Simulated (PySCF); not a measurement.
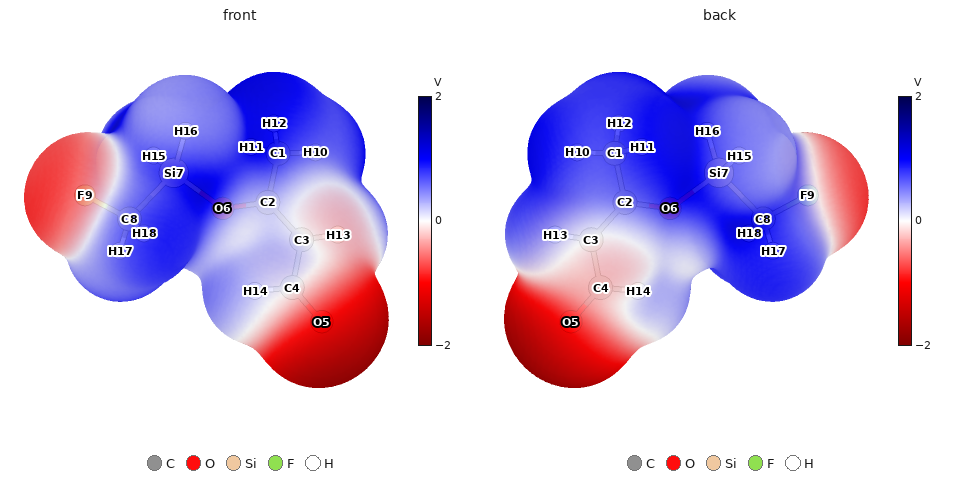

The picture shows: C₅H₉FO₂Si (SMILES C/C(=C/C=O)O[SiH2]CF). The molecular electrostatic potential painted on the density surface at 0.001 e/bohr³, seen from the front and from behind; the colour scale runs from red (negative) to blue (positive).

Geometry: GFN2-xTB.

Method: PBE0/pcSseg-1, SCF density, gas phase, non-relativistic in PySCF 2.14.0.

```yaml
atoms:
  - { symbol: C, position_ang: [-1.2962, -1.6039, 0.9140] }
  - { symbol: C, position_ang: [-1.1062, -0.3554, 0.1188] }
  - { symbol: C, position_ang: [-2.1304, 0.3244, -0.4316] }
  - { symbol: C, position_ang: [-1.9641, 1.5406, -1.2039] }
  - { symbol: O, position_ang: [-2.8638, 2.1673, -1.7101] }
  - { symbol: O, position_ang: [0.1506, 0.0780, -0.0380] }
  - { symbol: Si, position_ang: [1.6145, -0.4024, 0.5014] }
  - { symbol: C, position_ang: [2.7373, 0.8703, -0.3690] }
  - { symbol: F, position_ang: [4.0520, 0.6467, -0.0131] }
  - { symbol: H, position_ang: [-2.3465, -1.8670, 0.9805] }
  - { symbol: H, position_ang: [-0.7463, -2.4203, 0.4483] }
  - { symbol: H, position_ang: [-0.8934, -1.4627, 1.9158] }
  - { symbol: H, position_ang: [-3.1397, -0.0343, -0.3035] }
  - { symbol: H, position_ang: [-0.9129, 1.8722, -1.3012] }
  - { symbol: H, position_ang: [1.9252, -1.7651, 0.0678] }
  - { symbol: H, position_ang: [1.6979, -0.2840, 1.9571] }
  - { symbol: H, position_ang: [2.6993, 0.7993, -1.4595] }
  - { symbol: H, position_ang: [2.5139, 1.9025, -0.0855] }
```

Describe the electrostatic potential map.

Answer. The most negative region (about −1.8 V, or −42 kcal/mol for a unit charge) lies over O5, the most positive (about +1.2 V, or +28 kcal/mol for a unit charge) over Si7 and H12. O5 is a likely acceptor of a hydrogen bond.

How polar is the molecule by this calculation?

Answer. Its dipole moment is 4.29 D.

Timing: the PBE0/pcSseg-1 NMR shielding run behind this (18 atoms in its input) took 38 s of wall time on one thread of Arm Neoverse V2, with a peak memory of 0.93 GiB. The host was shared with other jobs.
